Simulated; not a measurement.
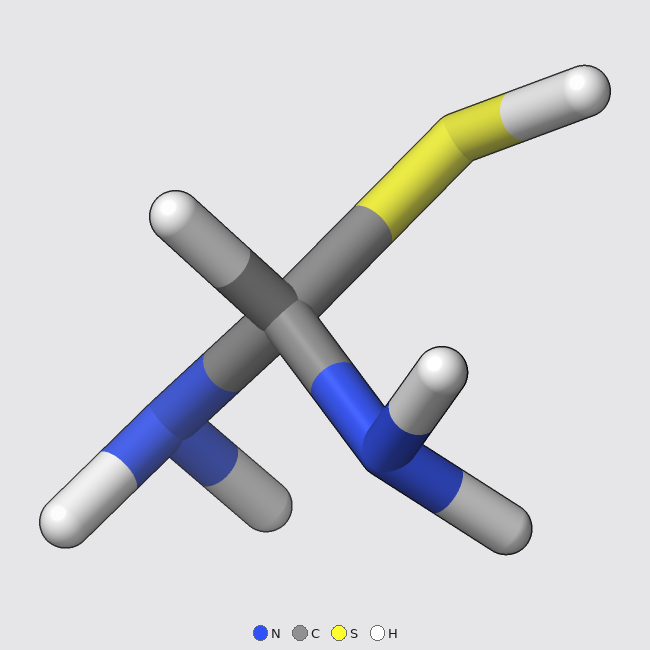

Starting geometry of the run.

Input:

```yaml
crystal:
  periodic: [false, false, false]
  atoms:
    - {symbol: N, position_ang: [-1.057722, 0.515834, -0.146792]}
    - {symbol: C, position_ang: [0.078276, -0.360579, -0.202631]}
    - {symbol: N, position_ang: [0.346094, -1.054453, 1.024602]}
    - {symbol: S, position_ang: [1.696908, 0.445843, -0.603014]}
    - {symbol: H, position_ang: [-1.322564, 0.850698, -1.064793]}
    - {symbol: H, position_ang: [-0.868926, 1.319800, 0.441452]}
    - {symbol: H, position_ang: [-0.115147, -1.099568, -0.982701]}
    - {symbol: H, position_ang: [0.603840, -0.399115, 1.753588]}
    - {symbol: H, position_ang: [-0.488883, -1.545302, 1.322214]}
    - {symbol: H, position_ang: [1.211125, 1.275741, -1.539027]}
basis:
  gaussian: {orbitals: def2-SVP}
hamiltonian: {xc: {name: r2SCAN}}
correlation: {method: rpa}
md: {timestep: 0.5 fs, n_steps: 20, ensemble: nvt_nose_hoover, temperature: 300, initial_velocities: maxwell_boltzmann, seed: 675}
```

Command:

```sh
dft run in.yaml --threads 2 --pin off --events-out ev --progress --plain --max-ram 4352MiB
```

What the program printed:

```
Error: forces are implemented only for Hartree–Fock and Kohn–Sham states of molecules, for MP2, coupled cluster and FCI on these and for active spaces without a correction or with SC-NEVPT2: ask for no forces
```

The input was rejected before any iteration.

Time and hardware: the run behind this (10 atoms in its input) lasted 0.05 s of wall time on 2 threads of Arm Neoverse V1. The host was shared with other jobs. The program was a development build.
